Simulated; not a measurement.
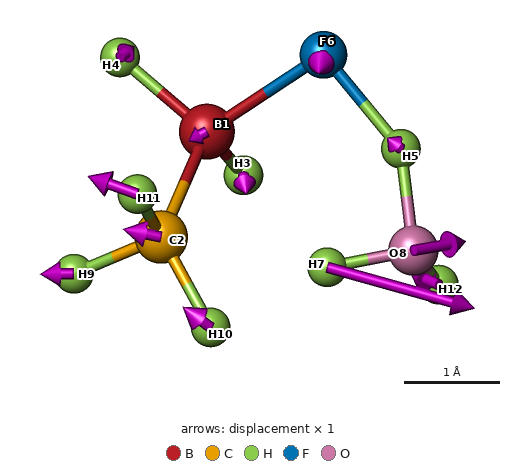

This is a relaxation of CH8BFO (started from a transition state, displaced along its imaginary mode). The starting structure is drawn; purple arrows show the displacements, at their true length. The two geometries are superimposed by the best rigid fit.

Style: ball-and-stick. Shown at a tilt.

The calculation used an electronic-structure code, RKS PBE0-D4/def2-TZVP.

The input:
```yaml
crystal:
  periodic: [false, false, false]
  atoms:
    - {symbol: B, position_ang: [-1.020228, -0.103919, 0.125652]}
    - {symbol: C, position_ang: [0.147717, -1.133889, -0.311335]}
    - {symbol: H, position_ang: [-1.265982, 0.773722, -0.700392]}
    - {symbol: H, position_ang: [-2.003474, -0.762427, 0.387915]}
    - {symbol: H, position_ang: [0.408299, 1.276015, 0.933636]}
    - {symbol: F, position_ang: [-0.638242, 0.695019, 1.405722]}
    - {symbol: H, position_ang: [0.951873, 0.465399, -0.179601]}
    - {symbol: O, position_ang: [1.207779, 1.270634, 0.198062]}
    - {symbol: H, position_ang: [-0.317396, -1.685925, -1.133912]}
    - {symbol: H, position_ang: [1.151810, -0.891767, -0.749267]}
    - {symbol: H, position_ang: [0.386701, -1.840705, 0.490456]}
    - {symbol: H, position_ang: [0.991142, 1.937841, -0.466735]}
basis:
  gaussian: {orbitals: def2-TZVP}
hamiltonian: {xc: pbe0, dispersion: d4}
relax: {f_tol: 0.005, max_steps: 200}
```

Command:
```bash
dft run in.yaml --threads 4 --pin off --events-out ev --progress --plain --max-ram 9574MiB
```

> Describe the change and its energy.

Over 26 accepted moves (28 points after the start) the energy falls by 15.4 kcal/mol. The largest force component goes from 4.4 to 0.0025 eV/Å. The line search rejected the trial steps at points 6, 21 of the run, counted from 0. The atom that moves furthest after the best rigid fit is H7 (1.62 Å). By element the largest moves are H 1.62 Å, O 0.72 Å, F 0.42 Å, C 0.42 Å, B 0.22 Å. Near-neighbour distances that change, for instance: H5–O8 1.086 → 1.442 Å, H5–F6 1.287 → 0.995 Å, B1–F6 1.557 → 1.764 Å, B1–C2 1.617 → 1.580 Å. Among the angles between lasting bonds that change: B1–C2–H10 127.9° → 114.7°, C2–B1–H4 107.4° → 118.8°, B1–C2–H9 102.6° → 108.0°. The run took 51 s on 4 threads of Arm Neoverse V2 (shared host).
